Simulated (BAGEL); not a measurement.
# HF/3-21G (density fitting with qzvpp-jkfit) run of BHSClF (SMILES FB(S)Cl)

Aim: the vertical ionisation energy of BHSClF at HF/3-21G (density fitting with qzvpp-jkfit), from 2 runs. 

The calculation is run with BAGEL 1.2.2.

30 further runs of the same task are left out: 30 set aside as unsound or not needed.

**1. Starting point**

BHSClF: 5 atoms, total charge 0, spin state singlet. SMILES: `FB(S)Cl`. The shape is that of a PBE0-D4/def2-TZVP optimisation. This is one conformer, not always the lowest.

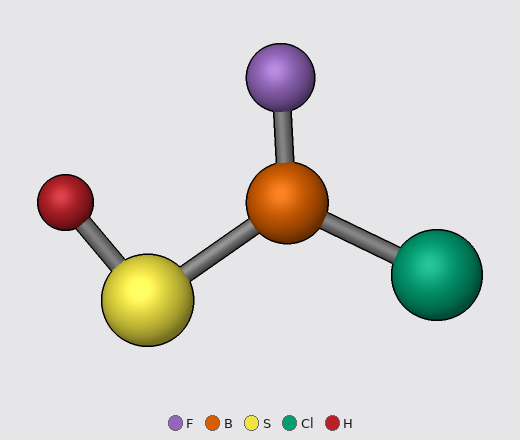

Viewed from a chosen angle; fluorine purple, boron orange, sulfur yellow, chlorine teal, hydrogen red.

**2. The energy at HF/3-21G (density fitting with qzvpp-jkfit)**

File input.json:

```json
{ "bagel" : [

{
  "title" : "molecule",
  "basis" : "3-21g",
  "df_basis" : "qzvpp-jkfit",
  "angstrom" : "true",
  "geometry" : [
    { "atom" : "F", "xyz" : [   -0.530000,   -1.166500,    0.714900 ] },
    { "atom" : "B", "xyz" : [   -0.425100,   -0.151000,   -0.119600 ] },
    { "atom" : "S", "xyz" : [    1.059600,    0.851000,   -0.211000 ] },
    { "atom" : "Cl", "xyz" : [   -1.776300,    0.224400,   -1.165000 ] },
    { "atom" : "H", "xyz" : [    1.721700,    0.168500,    0.739200 ] }
  ]
},
{
  "title" : "hf"
},
{
  "title" : "print",
  "file" : "orbitals.molden",
  "orbitals" : "true"
}

]}
```

Command:

```sh
$ BAGEL_NUM_THREADS=1 BAGEL input.json > input.out
```

Standard output:

```text
* using 1 threads per process

  ===============================================================
  ===============================================================

  *** Geometry ***

  { "atom" : "F", "xyz" : [     -1.001555,     -2.204366,      1.350965 ] },
  { "atom" : "B", "xyz" : [     -0.803323,     -0.285349,     -0.226011 ] },
  { "atom" : "S", "xyz" : [      2.002354,      1.608157,     -0.398732 ] },
  { "atom" : "Cl", "xyz" : [     -3.356721,      0.424055,     -2.201531 ] },
  { "atom" : "H", "xyz" : [      3.253541,      0.318419,      1.396886 ] },

  Number of auxiliary basis functions:      426

  Since a DF basis is specified, we compute 2- and 3-index integrals:
    o Being stored without compression. Storage requirement is 0.007 GB

  Number of basis functions:       46
  Number of electrons      :       48

    * METHOD: MOLECULE                             0.13

  *** RHF ***

  === Nuclear Repulsion ===
   184.4371123517

      * DIIS with orbital gradients will be used.

  === RHF iteration (3-21g) ===
      0       -976.89769039          0.02261927           0.04
      1       -976.98200043          0.01297993           0.03
      2       -977.00558999          0.00129769           0.03
      3       -977.00617781          0.00038143           0.03
      4       -977.00623226          0.00006891           0.03
      5       -977.00623505          0.00001361           0.03
      6       -977.00623518          0.00000237           0.03
      7       -977.00623518          0.00000061           0.03
      8       -977.00623518          0.00000021           0.03
      9       -977.00623518          0.00000006           0.03
     10       -977.00623518          0.00000003           0.03
     11       -977.00623518          0.00000001           0.03
    * SCF iteration converged.

    * Permanent dipole moment:
           (   -0.558338,     0.222160,    -0.491174) a.u.

    * METHOD: HF                                   0.51

    * METHOD: PRINT                                0.00

  ===============================================================
```

Wall time 0.89 s (1 thread of Arm Neoverse V2, shared host).

**3. The doublet cation, same level**

File calc.json:

```json
{ "bagel": [

{
  "title": "molecule",
  "basis": "3-21g",
  "df_basis": "qzvpp-jkfit",
  "angstrom": true,
  "geometry": [
    { "atom": "F", "xyz": [   -0.530000,   -1.166500,    0.714900 ] },
    { "atom": "B", "xyz": [   -0.425100,   -0.151000,   -0.119600 ] },
    { "atom": "S", "xyz": [    1.059600,    0.851000,   -0.211000 ] },
    { "atom": "Cl", "xyz": [   -1.776300,    0.224400,   -1.165000 ] },
    { "atom": "H", "xyz": [    1.721700,    0.168500,    0.739200 ] }
  ]
},
{
  "title": "uhf",
  "charge": 1,
  "nopen": 1
},
{
  "title": "print",
  "file": "orbitals.molden",
  "orbitals": true
}

]}
```

Command:

```sh
$ BAGEL_NUM_THREADS=1 BAGEL calc.json > calc.out
```

Standard output:

```text
* using 1 threads per process

  ===============================================================
  ===============================================================

  *** Geometry ***

  { "atom" : "F", "xyz" : [     -1.001555,     -2.204366,      1.350965 ] },
  { "atom" : "B", "xyz" : [     -0.803323,     -0.285349,     -0.226011 ] },
  { "atom" : "S", "xyz" : [      2.002354,      1.608157,     -0.398732 ] },
  { "atom" : "Cl", "xyz" : [     -3.356721,      0.424055,     -2.201531 ] },
  { "atom" : "H", "xyz" : [      3.253541,      0.318419,      1.396886 ] },

  Number of auxiliary basis functions:      426

  Since a DF basis is specified, we compute 2- and 3-index integrals:
    o Being stored without compression. Storage requirement is 0.007 GB

  Number of basis functions:       46
  Number of electrons      :       48

    * METHOD: MOLECULE                             0.13

  *** Open-shell HF ***

  === Nuclear Repulsion ===
   184.4371123517

      * DIIS with orbital gradients will be used.

  === UHF iteration (3-21g) ===
      0       -976.45876659          0.05040020           0.07
      1       -976.58073140          0.03153142           0.07
      2       -976.60682548          0.01938886           0.07
      3       -976.62009552          0.00102681           0.07
      4       -976.62034982          0.00042673           0.07
      5       -976.62042479          0.00014451           0.07
      6       -976.62044812          0.00005778           0.07
      7       -976.62045604          0.00002173           0.07
      8       -976.62045786          0.00000742           0.07
      9       -976.62045831          0.00000299           0.07
     10       -976.62045840          0.00000138           0.07
     11       -976.62045842          0.00000062           0.07
     12       -976.62045843          0.00000023           0.07
     13       -976.62045843          0.00000011           0.07
     14       -976.62045843          0.00000006           0.07
     15       -976.62045843          0.00000003           0.07
     16       -976.62045843          0.00000001           0.07
     17       -976.62045843          0.00000001           0.07
    * SCF iteration converged.

    * S^2 (UHF) is 0.7570

    * Permanent dipole moment:
           (   -2.330178,    -0.624671,    -0.688235) a.u.

    * METHOD: UHF                                  1.33

    * METHOD: PRINT                                0.00

  ===============================================================
```

It took 1.7 s on 1 thread of Arm Neoverse V2, shared host.

**4. Results**

Level: HF/3-21G (density fitting with qzvpp-jkfit).

| quantity | value |
| --- | --- |
| singlet BHSClF: total energy | -977.00624 Eh |
| singlet BHSClF: dipole moment | 1.97 D |
| singlet BHSClF: HOMO energy | -11.62 eV |
| singlet BHSClF: LUMO energy | 3.04 eV |
| singlet BHSClF: HOMO–LUMO gap | 14.66 eV |
| doublet cation: total energy | -976.62046 Eh |
| doublet cation: ⟨S²⟩ | 0.757 |
| vertical ionisation energy (to the doublet cation) | 10.498 eV |

The vertical ionisation energy comes to 10.50 eV (242 kcal/mol). The negative HOMO energy of the first species, 11.62 eV, lies 1.12 eV above that difference.
